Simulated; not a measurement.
# Nudged elastic band of HfH5O4F (part 2 of 2)

The same run, continued: HfH5O4F; RKS PBE0-D4/def2-SVP. It belongs to a series of runs on one base structure; here: band between the two ends.

Geometry of the input (Å):
```
Hf -0.0725  -0.0381  0.1329
O  -0.0666  0.1483  2.1869
H  -0.4498  -0.2894  2.9477
O  1.5960  -0.4914  -0.7194
H  2.4661  -0.4711  -1.1103
O  -1.1185  1.2492  -0.8438
H  -1.5141  1.9752  -1.3191
O  -1.1045  -1.6647  0.0359
H  -1.5311  -2.4568  -0.2811
F  1.0716  1.7885  1.1293
H  0.6914  1.2907  1.9260
```

## What the program printed, continued
```
NEB iter  44: max|band force component| = 5.593e-2 eV/Å  barrier→ = 0.0017 eV  barrier← = 0.7340 eV  CI = image 1  Δτ_max = 0.0165 Å  (270 SCF iters)
the calculation of the forces begins
reference -12281.20178386 eV, -451.3258410593 hartree; 29, 29 occupied and 98, 98 virtual orbitals, 1310 factors
1310 factors; integrals over basis functions are off by at most 3.4e-4 eV
mean field evaluation 3136: about -12280.3876 eV, gradient 6.6e0 eV
mean field -12280.50822950 eV, -451.3003534067 hartree, gradient 4.5e-5 eV, S^2 0.000000; 1 other end points of the search recorded, 0 dependent functions left out
the calculation of the forces begins
reference -12280.50829434 eV, -451.3003557894 hartree; 29, 29 occupied and 98, 98 virtual orbitals, 1310 factors
NEB iter  45: max|band force component| = 2.983e-2 eV/Å  barrier→ = 0.0017 eV  barrier← = 0.7340 eV  CI = image 1  Δτ_max = 0.0000 Å  (512 SCF iters)
```

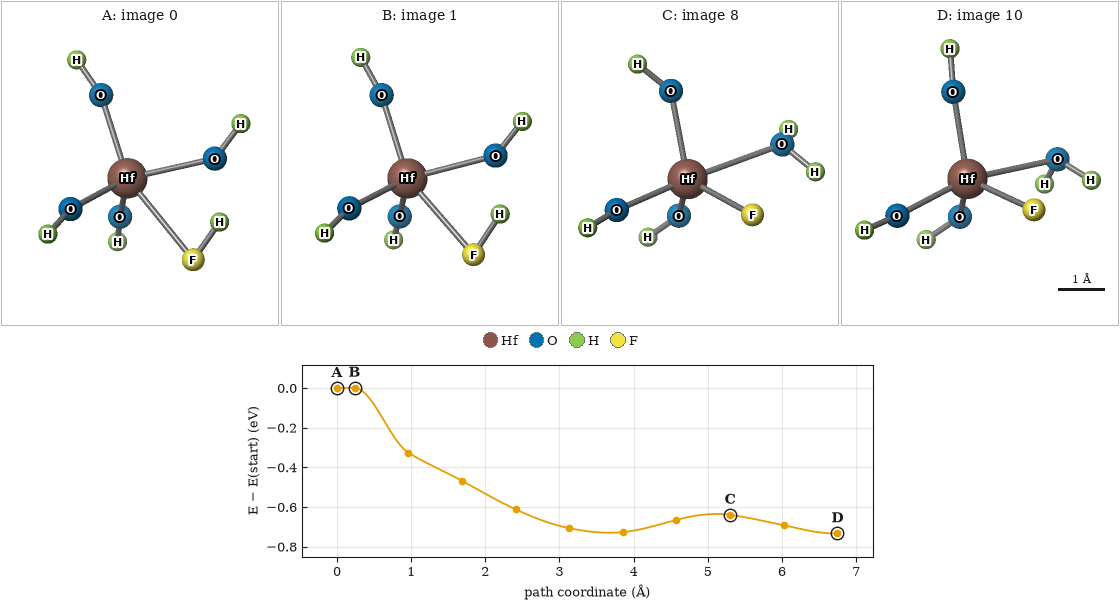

Figure 1. Images of the last band (counted from 0; ball-and-stick, seen at a tilt) above the energy along the path; the line is a cubic interpolation that uses the forces. The highest image is number 1, 0.002 eV above the start and 0.734 eV above the end (the climbing image); the end lies 0.732 eV below the start. A further maximum stands at image 8, −0.639 eV from the start, so the path isn't one elementary step. The path is 6.75 Å long. The band converged in 45 iterations.

```
Total energy: -12280.67457025 eV, -451.3064663165 hartree
Atom 0 at    -0.048610     0.004780     0.120757 Å, force     0.000110     0.000773    -0.000507 eV/Å
Atom 1 at    -0.083203     0.150497     2.207486 Å, force     0.000140     0.000982     0.000159 eV/Å
Atom 2 at    -0.436195    -0.272694     2.990067 Å, force     0.000176     0.000023     0.000077 eV/Å
Atom 3 at     1.603066    -0.469506    -0.748350 Å, force    -0.000025    -0.001152    -0.000184 eV/Å
Atom 4 at     2.449815    -0.463588    -1.187041 Å, force     0.000109     0.000829     0.000048 eV/Å
Atom 5 at    -1.097307     1.274233    -0.872232 Å, force    -0.000299    -0.000132     0.000219 eV/Å
Atom 6 at    -1.506755     1.940986    -1.416546 Å, force     0.000189     0.000017    -0.000082 eV/Å
Atom 7 at    -1.080128    -1.622242     0.038980 Å, force     0.000079    -0.000060    -0.000225 eV/Å
Atom 8 at    -1.519084    -2.439068    -0.181855 Å, force    -0.000003    -0.000040     0.000178 eV/Å
Atom 9 at     1.053063     1.738214     1.156697 Å, force     0.001751     0.001570    -0.003582 eV/Å
Atom 10 at     0.633237     1.198586     1.977036 Å, force    -0.002226    -0.002809     0.003899 eV/Å
Dipole moment:    -0.170355    -0.234295     0.064100 e Å
this run last wrote the band of iteration 45 to [file]
```

## The last band as extended XYZ (Å, eV, eV/Å)
```
11
Properties=species:S:1:pos:R:3:forces:R:3 image=0 energy=-12280.67621
Hf   -0.0725   -0.0381    0.1329   -0.0075  -0.0145  -0.0017
O    -0.0666    0.1483    2.1869   -0.0126  -0.0014   0.0131
H    -0.4498   -0.2894    2.9477    0.0082  -0.0003  -0.0065
O     1.5960   -0.4914   -0.7194    0.0228   0.0010   0.0002
H     2.4661   -0.4711   -1.1103   -0.0215   0.0031   0.0034
O    -1.1185    1.2492   -0.8438   -0.0139   0.0214  -0.0023
H    -1.5141    1.9752   -1.3191    0.0156  -0.0170   0.0050
O    -1.1045   -1.6647    0.0359    0.0051   0.0040  -0.0119
H    -1.5311   -2.4568   -0.2811    0.0010   0.0036   0.0094
F     1.0716    1.7885    1.1293    0.0087   0.0085  -0.0158
H     0.6914    1.2907    1.9260   -0.0059  -0.0084   0.0072
11
Properties=species:S:1:pos:R:3:forces:R:3 image=1 energy=-12280.67451
Hf   -0.0486    0.0048    0.1208    0.0001   0.0008  -0.0005
O    -0.0832    0.1505    2.2075    0.0001   0.0010   0.0002
H    -0.4362   -0.2727    2.9901    0.0002   0.0000   0.0001
O     1.6031   -0.4695   -0.7483    0.0000  -0.0012  -0.0002
H     2.4498   -0.4636   -1.1870    0.0001   0.0008   0.0000
O    -1.0973    1.2742   -0.8722   -0.0003  -0.0001   0.0002
H    -1.5068    1.9410   -1.4165    0.0002   0.0000  -0.0001
O    -1.0801   -1.6222    0.0390    0.0001  -0.0001  -0.0002
H    -1.5191   -2.4391   -0.1819    0.0000   0.0000   0.0002
F     1.0531    1.7382    1.1567    0.0018   0.0016  -0.0036
H     0.6332    1.1986    1.9770   -0.0022  -0.0028   0.0039
11
Properties=species:S:1:pos:R:3:forces:R:3 image=2 energy=-12281.00106
Hf    0.0435    0.1150    0.0254    0.0414   0.0515  -0.0447
O    -0.0289    0.1086    2.2815    0.0219  -0.0275   0.0344
H    -0.5063   -0.1995    3.0546   -0.0310   0.0202   0.0276
O     1.6007   -0.5361   -0.9156   -0.0021  -0.0257  -0.0765
H     2.4724   -0.3914   -1.2777    0.0091   0.0359  -0.0448
O    -1.1335    1.2321   -1.0118   -0.0137  -0.0118  -0.0567
H    -1.4723    1.9491   -1.5406    0.0194   0.0146  -0.0488
O    -1.0111   -1.5247    0.1899    0.0259   0.0483   0.0571
H    -1.4546   -2.3433   -0.0194    0.0276   0.0477   0.0633
F     1.0155    1.6640    0.9218   -0.0132  -0.0401  -0.0964
H     0.4424    0.9664    2.3768   -0.0853  -0.1131   0.1855
11
Properties=species:S:1:pos:R:3:forces:R:3 image=3 energy=-12281.14280
Hf    0.0738    0.1773    0.0265    0.0030   0.0206   0.0047
O    -0.3019    0.3413    2.2910   -0.0915   0.0686  -0.0008
H    -0.5296   -0.3482    2.9226   -0.0065  -0.0575  -0.0411
O     1.4962   -0.5675   -1.0661   -0.0320  -0.0133  -0.0525
H     2.3839   -0.3994   -1.3817   -0.0274   0.0071  -0.0323
O    -1.1316    1.2447   -1.0316    0.0008   0.0031  -0.0069
H    -1.4845    1.8519   -1.6767   -0.0002  -0.0200  -0.0366
O    -0.9053   -1.4895    0.4811    0.0407   0.0155   0.0773
H    -1.2667   -2.2369    0.0020    0.0555   0.0376   0.0026
F     1.2392    1.5382    0.8973    0.0725  -0.0404  -0.0002
H     0.3943    0.9282    2.6205   -0.0147  -0.0214   0.0857
11
Properties=species:S:1:pos:R:3:forces:R:3 image=4 energy=-12281.28705
Hf    0.1229    0.2351    0.0506    0.0319   0.0274   0.0037
O    -0.4917    0.5080    2.2839   -0.0779   0.0698  -0.0180
H    -0.6896   -0.3569    2.6685   -0.0228  -0.0161  -0.0482
O     1.3800   -0.5059   -1.2270   -0.0289   0.0167  -0.0349
H     2.2865   -0.5112   -1.5321   -0.0228  -0.0249  -0.0380
O    -1.1334    1.3214   -0.9350    0.0024   0.0175   0.0229
H    -1.5042    1.7774   -1.6872   -0.0059  -0.0126  -0.0030
O    -0.7470   -1.4603    0.6484    0.0396   0.0064   0.0295
H    -0.9911   -2.2206    0.1145    0.0633   0.0051   0.0304
F     1.4583    1.3572    0.9762    0.0378  -0.0657   0.0135
H     0.2771    0.8960    2.7242   -0.0167  -0.0236   0.0421
11
Properties=species:S:1:pos:R:3:forces:R:3 image=5 energy=-12281.38220
Hf    0.2066    0.2642    0.0669    0.0052   0.0106  -0.0050
O    -0.6326    0.6015    2.2407   -0.0145   0.0178  -0.0039
H    -0.8551   -0.3208    2.4512   -0.0216   0.0023  -0.0245
O     1.3170   -0.4484   -1.3436   -0.0011   0.0059  -0.0148
H     2.1145   -0.6672   -1.8206   -0.0166  -0.0161  -0.0270
O    -1.0713    1.4174   -0.8147    0.0221   0.0122   0.0121
H    -1.5058    1.8500   -1.5463   -0.0084  -0.0015   0.0137
O    -0.5973   -1.4427    0.7325    0.0163  -0.0066   0.0107
H    -0.7362   -2.2588    0.2464    0.0306  -0.0060   0.0177
F     1.6119    1.1830    1.0788    0.0104  -0.0204   0.0099
H     0.1162    0.8620    2.7937   -0.0222   0.0019   0.0112
11
Properties=species:S:1:pos:R:3:forces:R:3 image=6 energy=-12281.40220
Hf    0.3171    0.2116    0.0747   -0.0118   0.0031  -0.0101
O    -0.7594    0.6950    2.1427   -0.0075  -0.0072  -0.0002
H    -1.0792   -0.1935    2.3658    0.0247  -0.0289  -0.0122
O     1.3796   -0.4990   -1.3711    0.0041  -0.0018   0.0060
H     1.9428   -0.6714   -2.1210    0.0006  -0.0167   0.0095
O    -0.8766    1.4653   -0.7777    0.0027  -0.0032  -0.0159
H    -1.5340    1.9382   -1.2801   -0.0051   0.0175   0.0089
O    -0.5249   -1.4700    0.7374   -0.0020   0.0168   0.0027
H    -0.5321   -2.3330    0.3165   -0.0035   0.0091   0.0096
F     1.7069    0.9808    1.2128   -0.0023   0.0133   0.0020
H    -0.0722    0.9161    2.7850    0.0002  -0.0021  -0.0003
11
Properties=species:S:1:pos:R:3:forces:R:3 image=7 energy=-12281.34042
Hf    0.3100    0.1301    0.1085   -0.0051   0.0201  -0.0074
O    -0.6594    0.7367    2.1770   -0.0178   0.0466  -0.0178
H    -1.3432    0.1870    2.5752    0.0239  -0.0724   0.0174
O     1.3465   -0.3798   -1.4357    0.0041  -0.0119   0.0061
H     1.9694   -0.5262   -2.1425    0.0017  -0.0110   0.0045
O    -0.9432    1.4236   -0.6276    0.0051   0.0057  -0.0340
H    -1.3491    1.8214   -1.3948   -0.0095   0.0159  -0.0223
O    -0.5343   -1.5874    0.5927   -0.0091   0.0196   0.0233
H    -0.6149   -2.4221    0.1270   -0.0003   0.0221   0.0157
F     1.7469    0.7809    1.2763   -0.0074   0.0101   0.0027
H     0.0391    0.8759    2.8289    0.0143  -0.0447   0.0118
11
Properties=species:S:1:pos:R:3:forces:R:3 image=8 energy=-12281.31502
Hf    0.3363    0.0261    0.1476    0.0004  -0.0086   0.0020
O    -0.5704    0.4572    2.2800    0.0032  -0.0154   0.0061
H    -1.5030    0.6285    2.4494   -0.0050   0.0391  -0.0166
O     1.3371   -0.3414   -1.4597    0.0015   0.0087   0.0005
H     1.9874   -0.4961   -2.1398   -0.0041   0.0082  -0.0048
O    -0.9168    1.4221   -0.4366   -0.0054  -0.0054   0.0159
H    -1.2020    1.8069   -1.2661    0.0044  -0.0069   0.0113
O    -0.5494   -1.6974    0.4511    0.0069  -0.0115  -0.0094
H    -0.6952   -2.5150   -0.0245   -0.0007  -0.0121  -0.0029
F     1.7883    0.6545    1.3058    0.0014  -0.0081   0.0021
H    -0.0443    1.0947    2.7778   -0.0026   0.0119  -0.0042
11
Properties=species:S:1:pos:R:3:forces:R:3 image=9 energy=-12281.36813
Hf    0.3413   -0.0579    0.1837    0.0015  -0.0181   0.0067
O    -0.6832    0.4847    2.2551   -0.0113   0.0016  -0.0030
H    -1.4207    1.0903    2.1052    0.0115   0.0548  -0.0410
O     1.3498   -0.2344   -1.4505   -0.0028   0.0173  -0.0029
H     1.9659   -0.3739   -2.1647   -0.0034   0.0190  -0.0045
O    -0.9204    1.3924   -0.2944   -0.0122  -0.0029   0.0206
H    -1.1315    1.7819   -1.1455    0.0002  -0.0098   0.0133
O    -0.5051   -1.7945    0.3691    0.0197  -0.0115  -0.0112
H    -0.7868   -2.6430    0.0348   -0.0049  -0.0179   0.0138
F     1.7785    0.4283    1.4249   -0.0020  -0.0207   0.0100
H    -0.0199    0.9664    2.7674    0.0038  -0.0118  -0.0018
11
Properties=species:S:1:pos:R:3:forces:R:3 image=10 energy=-12281.40846
Hf    0.3735   -0.1186    0.1716   -0.0010  -0.0007   0.0009
O    -0.7967    0.4793    2.1591   -0.0022   0.0004  -0.0023
H    -1.2565    1.2339    1.7498    0.0009  -0.0018   0.0026
O     1.3720   -0.1100   -1.4789    0.0044  -0.0044  -0.0023
H     1.9404   -0.2255   -2.2357   -0.0041   0.0033   0.0017
O    -0.8916    1.3846   -0.2043    0.0011   0.0000  -0.0013
H    -1.0500    1.8319   -1.0386    0.0003  -0.0001  -0.0001
O    -0.4017   -1.8821    0.2842   -0.0151  -0.0169   0.0085
H    -0.9350   -2.6616    0.4159    0.0154   0.0200  -0.0067
F     1.7787    0.2653    1.4689   -0.0005   0.0002  -0.0006
H    -0.1651    0.8428    2.7931    0.0007   0.0001  -0.0005
```

## Key numbers

| quantity | value |
| --- | --- |
| outcome | converged |
| highest image above the start | 0.002 eV |
| highest image above the end | 0.734 eV |
| hardware | 4 threads of Arm Neoverse V1, 24 GiB of memory available, shared host |
| wall time | 17 min (CPU time 65 min) |
| peak memory | 0.36 GiB |

Whether the highest image is a saddle point, and of what order, was not checked.
